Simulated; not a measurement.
```sh
dft run in.yaml --threads 2 --pin off --events-out ev --progress --plain --max-ram 4352MiB
```

```yaml
crystal:
  periodic: [false, false, false]
  atoms:
    - {symbol: C, position_ang: [-1.551309, 0.710190, -2.121683]}
    - {symbol: Si, position_ang: [-0.383238, 1.005847, -0.896169]}
    - {symbol: Si, position_ang: [0.111954, -0.150294, 1.089352]}
    - {symbol: H, position_ang: [-2.154551, -0.188080, -1.905151]}
    - {symbol: H, position_ang: [0.551327, 2.178331, -0.980035]}
    - {symbol: H, position_ang: [1.510618, -0.698216, 1.224131]}
    - {symbol: H, position_ang: [-0.065707, 0.610525, 2.379348]}
    - {symbol: H, position_ang: [-0.774971, -1.349391, 1.238241]}
basis:
  gaussian: {orbitals: "def2-TZVPPD.json"}
total_charge: -1
correlation: {method: ccsd_t}
```

Describe the molecule in this file.

Formula CH₅Si₂⁻. Coordination: 1 C bent; 1 Si trigonal planar; 1 Si tetrahedral.

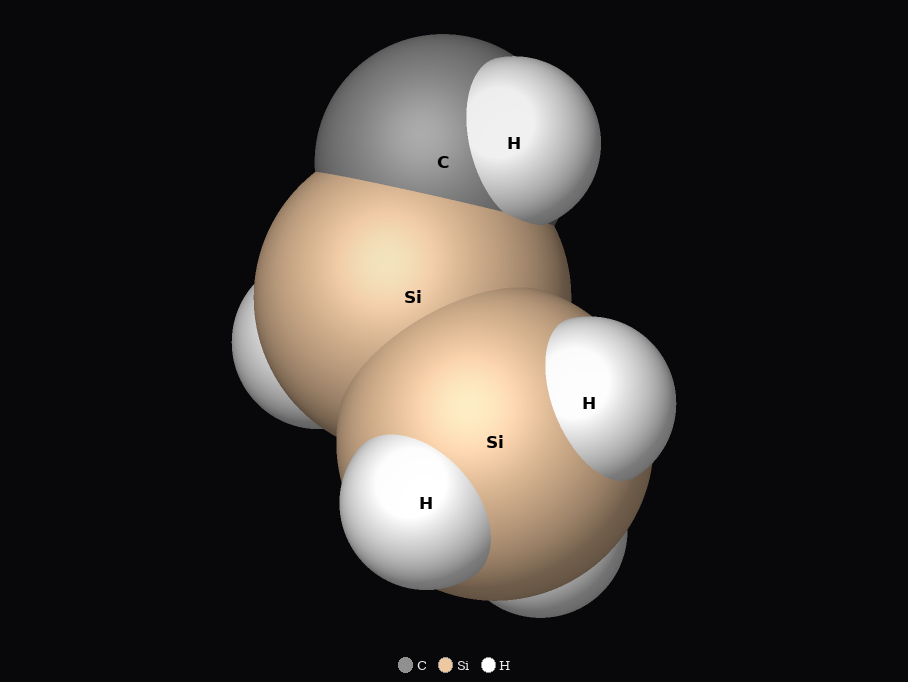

The CCSD(T)/def2-TZVPPD run behind this (8 atoms in its input) took 71 s on 2 threads of Arm Neoverse V1. The host was shared, and the program was a development build.
